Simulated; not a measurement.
# CH3ClSi: what the fields show

Input file:

```
crystal:
  periodic: [false, false, false]
  atoms:
    - {symbol: Si, position_ang: [-0.832586, 0.000564, -0.048027]}
    - {symbol: C, position_ang: [0.809072, -0.396878, 0.867340]}
    - {symbol: Cl, position_ang: [-0.396644, -1.148338, 2.012085]}
    - {symbol: H, position_ang: [-0.827616, -1.343622, -0.767685]}
    - {symbol: H, position_ang: [1.487910, -1.180217, 0.543452]}
    - {symbol: H, position_ang: [1.312309, 0.391543, 1.420523]}
basis:
  gaussian: {orbitals: def2-TZVPP}
hamiltonian: {xc: pbe0, dispersion: d4}
output: {orbitals: {seedname: orbitals}}
```

Launched as:

```sh
dft run in.yaml --threads 2 --pin off --events-out ev --progress --plain --max-ram 4352MiB
```

Geometry: PBE0-D4/def2-TZVP.

Theory: RKS PBE0-D4/def2-TZVPP.

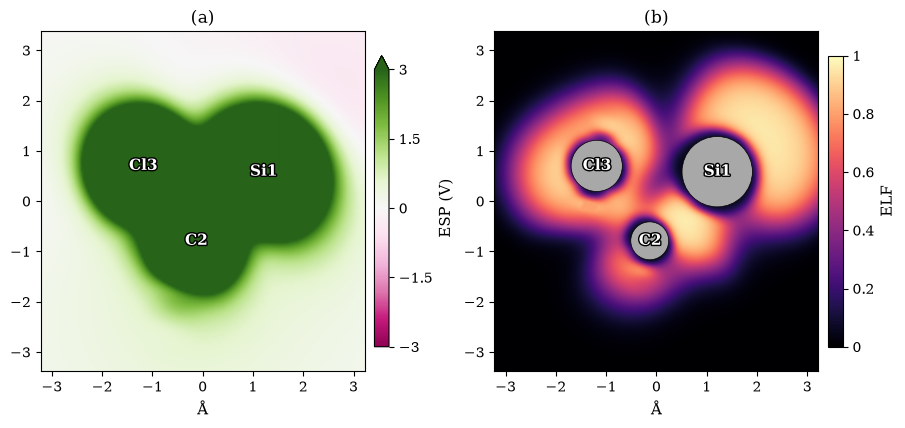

Figure 1. (a) molecular electrostatic potential; (b) ELF on the plane of atoms Si1, C2 and Cl3. Grey discs cover the atomic cores in the ELF map.

Read the bonding off the picture.

The section cuts through Si, C and Cl sites. C–Cl (1.82 Å): the ELF peaks at about 0.85 between the atoms: a shared electron pair. C–Si (1.92 Å): the ELF peaks at about 0.95 between the atoms, as expected for a covalent bond. Si–Cl (2.40 Å): the ELF peaks at about 0.75 in the valence shell of Cl, 0.8 Å from its nucleus, and is about 0.45 at the midpoint. The ELF also peaks beside Cl3 and Si1, away from the bonds: lone-pair regions. In this plane, outside the dense part of the molecule, the potential is most negative (−0.4 V) near H4, which lies off the plane.

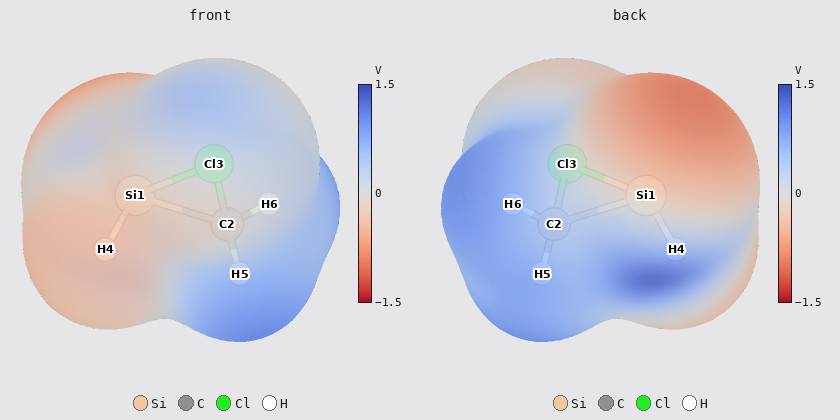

Figure 2. The molecular electrostatic potential painted on the density surface at 0.001 e/bohr³, seen from the front and from behind; red is negative and blue positive.

Which sites attract a positive test charge, and which a negative one?

A positive charge is drawn to the negative regions and a negative charge to the positive ones. The most negative region (about −0.9 V) lies over H4, the most positive (about +1.2 V) over Si1.

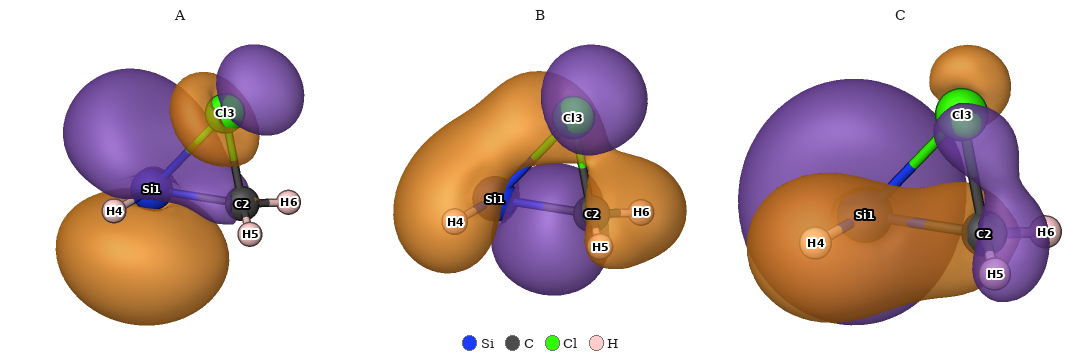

Figure 3. Three frontier orbitals at ±0.08 Å⁻³ᐟ² (orange and purple are the two phases), in no order.

Which picture is the HOMO−1, the HOMO and the LUMO?

B is the HOMO−1 (−8.63 eV). Its weight (Hirshfeld) is mainly on C2 (about 30 %), Si1 (about 30 %), Cl3 (about 20 %) and H4 (about 10 %). C is the HOMO (−6.43 eV). By Hirshfeld shares it lies mainly on Si1 (about 75 %), H4 (about 15 %) and C2 (about 5 %). A is the LUMO (−1.50 eV). By Hirshfeld shares it lies mainly on Si1 (about 75 %) and Cl3 (about 15 %).

What is the HOMO–LUMO gap?

4.93 eV between the orbital energies.

Timing: the PBE0-D4/def2-TZVPP run behind this (6 atoms in its input) took 2.1 s (wall time) on 2 threads of Arm Neoverse V1. The host was shared, so the time is rough. The program was a development build.
